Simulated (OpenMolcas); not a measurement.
# triplet H3O+: a chain of runs

Aim: the energy (UHF/STO-3G), then the energy (CASSCF(2,2)/STO-3G), then the energy (CASPT2(2,2)/STO-3G), then a single-point energy (SC-NEVPT2(2,2)/STO-3G), then the energy (MRCI(2,2)/STO-3G) of triplet H3O+. 

The calculation is run with OpenMolcas 26.06.

**1. The system as given**

The species is H3O+ (4 atoms), meant as a triplet with charge +1. SMILES of the parent species: `[OH3+]`. The coordinates come from a GFN2-xTB relaxation. That shape belongs to the parent species and isn't relaxed for this state.

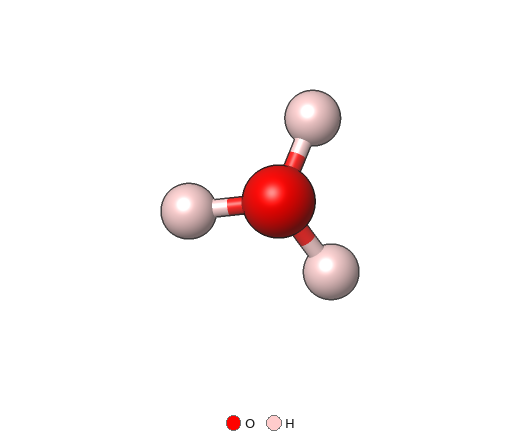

The structure, seen from a chosen angle (oxygen red, hydrogen pink).

**2. A single-point energy at UHF/STO-3G (run 1)**

File step1.input:

```
&GATEWAY
BasLib=$CurrDir
Coord
4
angstrom
O        0.196050      -0.061020      -0.056900
H        0.214230       0.919440       0.016470
H       -0.413410      -0.366620      -0.765680
H        0.003130      -0.491800       0.806120
Basis=STO-3G
Group=NoSym
&SEWARD
&SCF
UHF
Charge=1
Spin=3
Scramble=0.25
PrOrbitals=1 1
```

The basis set STO-3G is read from a file made from the Basis Set Exchange's data (not shown).

Started as:

```bash
$ export MOLCAS_MEM=1860
$ pymolcas step1.input > step1.log
```

Standard output (excerpt; [...] marks lines left out):

```text
--- Start Module: gateway ---
[...]
--- Stop Module: gateway /rc=_RC_ALL_IS_WELL_ ---
--- Start Module: seward ---
[...]
      Basis functions            8
--- Stop Module: seward /rc=_RC_ALL_IS_WELL_ ---
--- Start Module: scf ---
[...]
       Convergence after  17 Iterations
[...]
::    Total SCF energy                                -74.8621850391
[...]
      Total spin, S                                     1.0010390529
[...]
      Total electronic charge=   10.000000
      Total            charge=    1.000000
[...]
      Dipole Moment (debye):
      Origin of the operator (angstrom)=    0.1545   -0.0481   -0.0448
                   X= -5.3071E-01               Y=  1.6955E-01               Z=  1.5051E-01           Total=  5.7710E-01
      Center of Charge (angstrom)
[...]
--- Stop Module: scf /rc=_RC_ALL_IS_WELL_ ---
[...]
```

Wall time 1.8 s (1 thread of Arm Neoverse V1, shared host); peak memory 0.37 GiB.

**3. A single-point energy at CASSCF(2,2)/STO-3G (run 2)**

File step2.input:

```
&GATEWAY
  BasLib=$CurrDir
  Coord
  4
  angstrom
  O        0.196050      -0.061020      -0.056900
  H        0.214230       0.919440       0.016470
  H       -0.413410      -0.366620      -0.765680
  H        0.003130      -0.491800       0.806120
  Basis=STO-3G
  Group=NoSym

&SEWARD

&RASSCF
  FileOrb=$CurrDir/step1.UnaOrb
  Spin=3
  Nactel=2 0 0
  Inactive=4
  Ras2=2
  OrbListing=Nothing
  OrbAppear=Compact
```

The basis set STO-3G is read from a file made from the Basis Set Exchange's data (not shown).

Started as:

```bash
$ export MOLCAS_MEM=1860
$ pymolcas step2.input > step2.log
```

Standard output (excerpt; [...] marks lines left out):

```text
--- Start Module: gateway ---
[...]
--- Stop Module: gateway /rc=_RC_ALL_IS_WELL_ ---
--- Start Module: seward ---
[...]
      Basis functions            8
--- Stop Module: seward /rc=_RC_ALL_IS_WELL_ ---
--- Start Module: rasscf ---
[...]
      Number of active orbitals                  2
[...]
      Spin quantum number                      1.0
[...]
      Active orbitals                            2
[...]
      Number of CSFs                             1
[...]
      Number of root(s) required                 1
[...]
      Convergence after  6 iterations
[...]
      printout of CI-coefficients larger than  0.05 for root  1
      energy=     -74.861278
      conf/sym  11     Coeff  Weight
             1  uu   1.00000 1.00000
      Natural orbitals and occupation numbers for root  1
      sym 1:   1.000000   1.000000
      ************************************************************************************************************************
      *                                                    Final results                                                     *
[...]
::    RASSCF root number  1 Total energy:    -74.86127807
[...]
      Total electronic charge=   10.000000
      Total            charge=    1.000000
[...]
      Dipole Moment (debye):
      Origin of the operator (angstrom)=    0.1545   -0.0481   -0.0448
                   X= -5.2780E-01               Y=  1.6837E-01               Z=  1.4988E-01           Total=  5.7392E-01
      Center of Charge (angstrom)
[...]
--- Stop Module: rasscf /rc=_RC_ALL_IS_WELL_ ---
[...]
```

Run time: 1.6 s. Hardware: 1 thread of Arm Neoverse V1, shared host; peak memory 0.37 GiB.

**4. A single-point energy at CASPT2(2,2)/STO-3G (run 3)**

File step3.input:

```
* H3O CASPT2
>>> EXPORT MOLCAS_PRINT=2

&GATEWAY
 BasLib=$CurrDir
 Coord
 4
 angstrom
 O        0.196050      -0.061020      -0.056900
 H        0.214230       0.919440       0.016470
 H       -0.413410      -0.366620      -0.765680
 H        0.003130      -0.491800       0.806120
 Basis=STO-3G
 Group=NoSym

&SEWARD

&RASSCF
 FileOrb=$CurrDir/step2.RasOrb
 Spin=3
 Nactel=2 0 0
 Inactive=4
 Ras2=2
 OrbListing=Nothing
 OrbAppear=Compact

&CASPT2
 Imaginary=0.1
 Frozen=1
```

The basis set STO-3G is read from a file made from the Basis Set Exchange's data (not shown).

Started as:

```bash
$ export MOLCAS_MEM=1860
$ pymolcas step3.input > step3.log
```

Standard output (excerpt; [...] marks lines left out):

```text
--- Start Module: gateway ---
[...]
--- Stop Module: gateway /rc=_RC_ALL_IS_WELL_ ---
[...]
      Basis functions            8
[...]
--- Start Module: rasscf ---
[...]
      Number of active orbitals                  2
[...]
      Spin quantum number                      1.0
[...]
      Active orbitals                            2
[...]
      Number of CSFs                             1
[...]
      Number of root(s) required                 1
[...]
      Convergence after  4 iterations
[...]
      printout of CI-coefficients larger than  0.05 for root  1
      energy=     -74.861278
      conf/sym  11     Coeff  Weight
             1  uu   1.00000 1.00000
      Natural orbitals and occupation numbers for root  1
      sym 1:   1.000000   1.000000
      ************************************************************************************************************************
      *                                                    Final results                                                     *
[...]
::    RASSCF root number  1 Total energy:    -74.86127807
[...]
      Total electronic charge=   10.000000
      Total            charge=    1.000000
[...]
      Dipole Moment (debye):
      Origin of the operator (angstrom)=    0.1545   -0.0481   -0.0448
                   X= -5.2780E-01               Y=  1.6831E-01               Z=  1.4993E-01           Total=  5.7392E-01
      Center of Charge (angstrom)
[...]
--- Stop Module: rasscf /rc=_RC_ALL_IS_WELL_ ---
--- Start Module: caspt2 ---
[...]
 ###    WARNING: User changed nr of frozen orbitals.                         ###
 ###############################################################################
[...]
      E2 (Variational):          -0.0373801751
      Total energy:             -74.8986582491
[...]
      Reference weight:           0.98532
[...]
::    CASPT2 Root  1     Total energy:    -74.89865825
[...]
--- Stop Module: caspt2 /rc=_RC_ALL_IS_WELL_ ---
[...]
```

It took 1.7 s on 1 thread of Arm Neoverse V1, shared host; peak memory 0.37 GiB.

(Part 1 of 2 ends here.)
